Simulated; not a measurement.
# Phonons of Sb

A single layer of Sb with a hexagonal cell, 1.6 Å from its lowest to its highest nuclei, with a = 4.043 Å in the plane. Frequencies computed with PBEsol by density-functional perturbation theory on 3 × 3 × 1 wavevectors. Acoustic and optical branches have colours of their own. The density of states beside it is slightly smoothed.

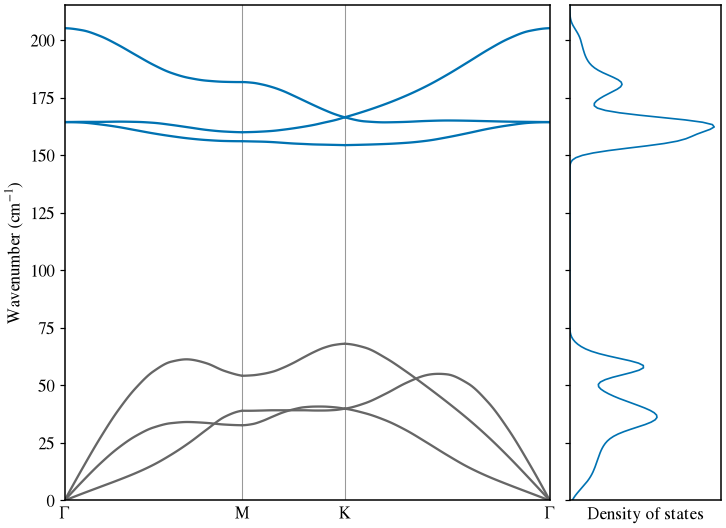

With two atoms in the primitive cell there are six branches, three of them acoustic. On the lines shown the spectrum ends at 205 cm⁻¹, at Γ. A gap from 68.1 to 154 cm⁻¹ parts the acoustic from the optical branches. Half of the modes lie below 68.0 cm⁻¹, and the density of states is highest near 162 cm⁻¹.

```
point               frequencies (cm⁻¹)
    Γ          0.0 (3×), 164 (2×), 205
    M  32.7, 39.0, 54.2, 156, 160, 182
    K   39.9 (2×), 68.1, 154, 166 (2×)
```

Cost of the run (DFPT phonons, PBEsol, Sb, 2 atoms, k-mesh 9×9×1, cutoff 420 eV, q-mesh 3×3×1): 73 s of wall time on 8 threads of Intel Xeon Platinum 8488C (Sapphire Rapids), shared host.
